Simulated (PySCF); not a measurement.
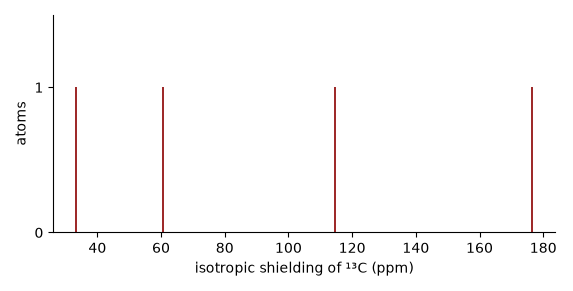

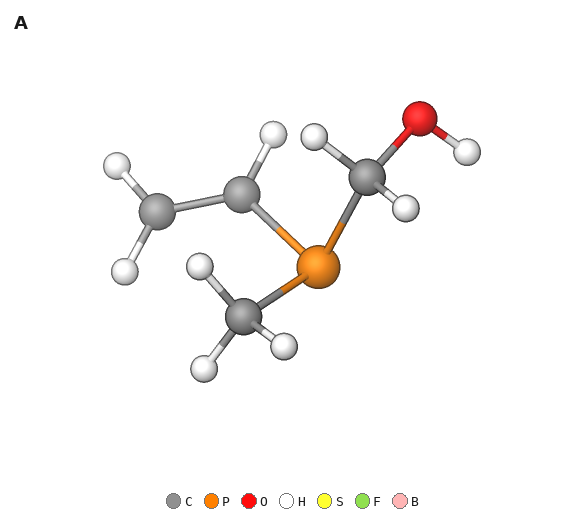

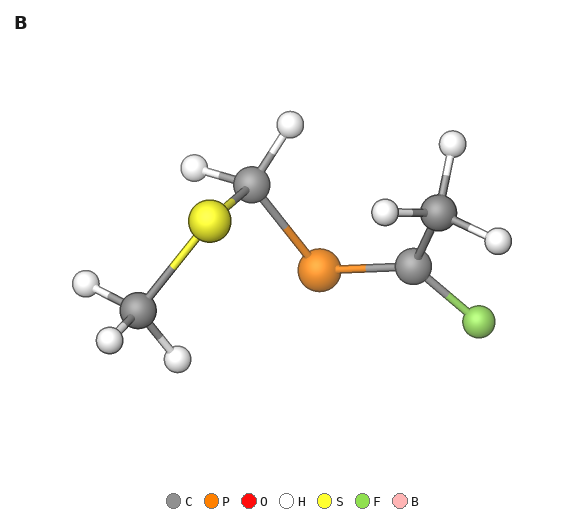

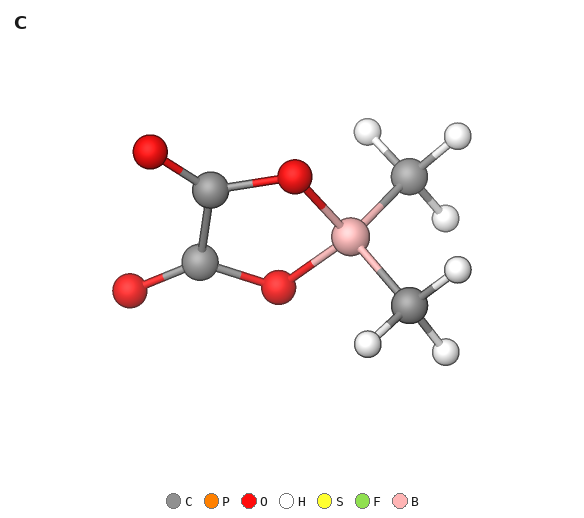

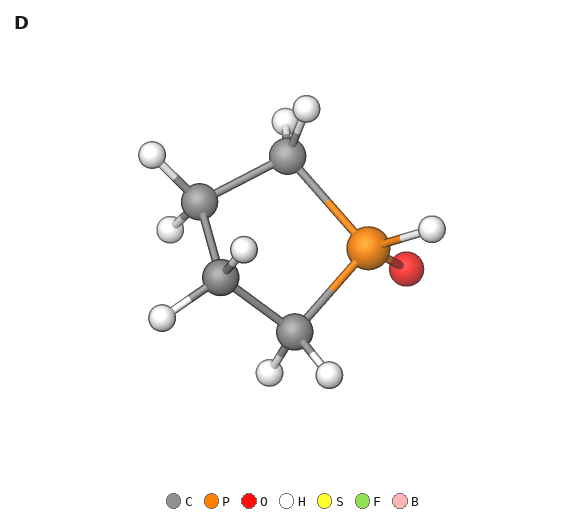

The sticks are computed shieldings of one of the molecules, for one fixed geometry (GFN2-xTB) with near-equal lines merged to their mean. Low shielding means a high chemical shift. Method: GIAO PBE0/pcSseg-1 NMR shielding, non-relativistic, gas phase (PySCF 2.14.0).

Question: Which molecule gives this pattern?

Answer: A, `C=CP(C)CO`. Its 4 C atoms give lines at 33.3, 60.5, 114.7, 176.6 ppm.

The geometry is semi-empirical. Around B, P such bond lengths and angles can be off by a tenth of an ångström or more and by several degrees, and values that hang on the shape move with them.

Timing: 4 timed runs behind this (PBE0/pcSseg-1 NMR shielding; inputs of 15 atoms) took 40 s to 1.7 min of wall time each, on one thread (processor not recorded).
